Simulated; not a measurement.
## Phonon calculation of GaH₄

- system: GaH₄, multiplicity 2
- method: UKS PBE/def2-SVP

It belongs to a series of runs on one base structure; here: vibrations at the highest image of the band. Figures and captions count atoms from 1; the log counts them from 0 in places.

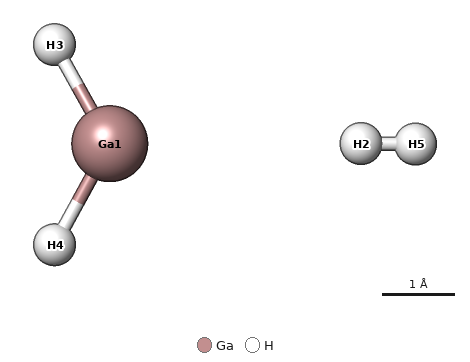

*The input geometry (ball-and-stick view, seen on its broad side; atoms are numbered from 1 in the order of the input). Sticks mark near contacts.*

### The input
```yaml
crystal:
  periodic: [false, false, false]
  atoms:
    - { symbol: Ga, position_ang: [0.002305, 0.124817, -0.636465] }
    - { symbol: H, position_ang: [-0.006422, 0.108235, 2.864462] }
    - { symbol: H, position_ang: [1.402348, -0.090594, -1.406793] }
    - { symbol: H, position_ang: [-1.390866, -0.111476, -1.413104] }
    - { symbol: H, position_ang: [-0.007366, -0.030981, 3.6219] }
magnetization:
  spin_polarized: true
  initial_magnetization: 1
basis:
  gaussian: { orbitals: def2-SVP }
hamiltonian:
  xc: pbe
phonons: {}
```

Hardware: 1 thread of Arm Neoverse V1, 24 GiB of memory available, shared host.

Launch command:
```bash
dft run input.yaml --threads 1 --pin off --max-ram 2048MiB --backend cpu --events-out ev --progress --plain --runs-dir out
```

### Log
```
Engine: dft, aarch64-unknown-linux-gnu
Functional definition: PBE
  parameter kappa = 0.804
  parameter beta = 0.06672455060314922
  exchange = pbe_x(kappa = kappa, mu = beta*pi^2/3)
  correlation = pbe_c(beta = beta)
587 factors; their error is unknown
mean field evaluation 1: about -52423.9818 eV, gradient 2.0e1 eV
mean field evaluation 2: about -52423.6056 eV, gradient 2.7e1 eV
mean field evaluation 4: about -52425.4762 eV, gradient 4.6e-1 eV
mean field evaluation 8: about -52425.4552 eV, gradient 3.4e-3 eV
mean field -52425.45515341 eV, -1926.5999416381 hartree, gradient 3.4e-5 eV, S^2 0.751159; 0 other end points of the search recorded, 0 dependent functions left out
the calculation of the forces begins
reference -52425.45519107 eV, -1926.5999430219 hartree; 18, 17 occupied and 34, 35 virtual orbitals, 587 factors
these checks for a lower state are left out or cut short: stability, starts, cluster_reference, orbital_swaps, neighbouring_geometries, increment
587 factors; their error is unknown
mean field evaluation 16: about -52425.4551 eV, gradient 7.7e-2 eV
mean field -52425.45509952 eV, -1926.5999396578 hartree, gradient 1.4e-6 eV, S^2 0.751159; 0 other end points of the search recorded, 0 dependent functions left out
[... from here on the field's lines of each further geometry are left out, up to the last ...]
the calculation of the forces begins
reference -52425.45509080 eV, -1926.5999393371 hartree; 18, 17 occupied and 34, 35 virtual orbitals, 587 factors
these checks for a lower state are left out or cut short: stability, starts, cluster_reference, orbital_swaps, neighbouring_geometries, increment
587 factors; their error is unknown
mean field -52425.45505177 eV, -1926.5999379029 hartree, gradient 2.6e-6 eV, S^2 0.751159; 0 other end points of the search recorded, 0 dependent functions left out
the calculation of the forces begins
reference -52425.45508943 eV, -1926.5999392867 hartree; 18, 17 occupied and 34, 35 virtual orbitals, 587 factors
WARN: phonons: 3 modes above zero are rigid motions of the cell's bodies and no vibrations: the zero-point energy, free energy, entropy and heat capacity leave them out. With what each would have added to F at 1000 K, by the weight of its row in the mesh: 0.53 cm⁻¹ (-0.618 eV; rigid weight 1.000, of which rotation 0.830), 2.50 cm⁻¹ (-0.485 eV; rigid weight 0.993, of which rotation 0.993), 3.69 cm⁻¹ (-0.452 eV; rigid weight 0.986, of which rotation 0.986). A body is a set of atoms that hang together within twice the van der Waals contact; here: 5 atoms, out of reach of every periodic image. What nothing holds moves and turns at no cost, which is at zero frequency: what stands here is left by the forces on the atoms, the periodic images, the SCF threshold and the grid, and changes its size and its sign with the last two. The forces' share comes down as the geometry is relaxed further. 3 modes above zero would be rigid motions if what is in doubt were free, and are counted in the zero-point energy, free energy, entropy and heat capacity. With what each adds to F at 1000 K, by the weight of its row in the mesh: 81.24 cm⁻¹ (-0.185 eV; rigid weight 1.000, of which rotation 0.095), 187.40 cm⁻¹ (-0.113 eV; rigid weight 1.000, of which rotation 0.983), 206.21 cm⁻¹ (-0.104 eV; rigid weight 1.000, of which rotation 0.977). The body of 5 atoms, out of reach of every periodic image, is 2 pieces, each of atoms that hang together within van der Waals contact, which lie beyond contact and within twice that of one another (atoms 0 and 1, taken in the periodic images in which they do not hang together, stand 3.50 Å apart and are out of reach from 6.66 Å). If the pieces are bound to each other, these are vibrations of the whole and the sums are right; if not, set them further apart, from one another and from their images. Atoms are counted from 0 in the run's list of atoms, and not in a supercell that the run derives from it; the header of the second-order force-constant file, where the run writes one, gives the list as its `site` lines. If the cell is meant as a crystal, declare phonons.rigid_motions: translations: the three translations of the whole cell alone are then left out, and nothing is said of the modes in doubt. The least rigid weight left out is 0.98603 and the largest kept is 0.02078.
WARN: phonons: modes at or below zero, which the zero-point energy, F, S and C_V leave out: 2, the lowest at -40.12 cm⁻¹. A minimum has none, and a first-order saddle one
Total energy: -52425.45519107 eV, -1926.5999430219 hartree
Atom 0 at     0.002305     0.124817    -0.636465 Å, force    -0.000012     0.002277    -0.001112 eV/Å
Atom 1 at    -0.006422     0.108235     2.864462 Å, force    -0.000001     0.000144     0.000015 eV/Å
Atom 2 at     1.402348    -0.090594    -1.406793 Å, force    -0.000172    -0.000952     0.000510 eV/Å
Atom 3 at    -1.390866    -0.111476    -1.413104 Å, force     0.000183    -0.000949     0.000513 eV/Å
Atom 4 at    -0.007366    -0.030981     3.621900 Å, force     0.000003    -0.000521     0.000074 eV/Å
Dipole moment:    -0.000110     0.009816     0.018428 e Å
Vibrations: -40.12 -27.07 81.24 187.40 206.21 710.50 1714.69 1794.33 4237.73 cm⁻¹, zero-point energy 0.553720 eV
```

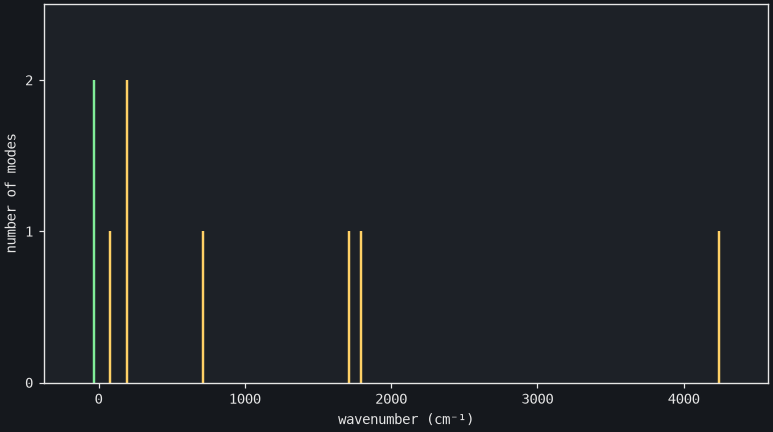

*Harmonic vibrational wavenumbers from the force constants; neighbouring modes closer than 19 cm⁻¹ are counted in one stick, and imaginary ones are drawn at negative wavenumbers.*

9 modes from 40i to 4238 cm⁻¹, 2 imaginary beyond 8i (40i, 27i cm⁻¹): not a minimum.

### Summary

```json
{"quantity": "outcome", "value": "converged"}
{"quantity": "total energy", "value": "−52425.4552 eV"}
{"quantity": "mean-field energy", "value": "−52425.4552 eV"}
{"quantity": "⟨S²⟩", "value": "0.751"}
{"quantity": "largest force (length of the vector)", "value": "0.003 eV/Å"}
{"quantity": "wall time", "value": "22 s"}
{"quantity": "peak memory", "value": "0.1 GiB"}
```
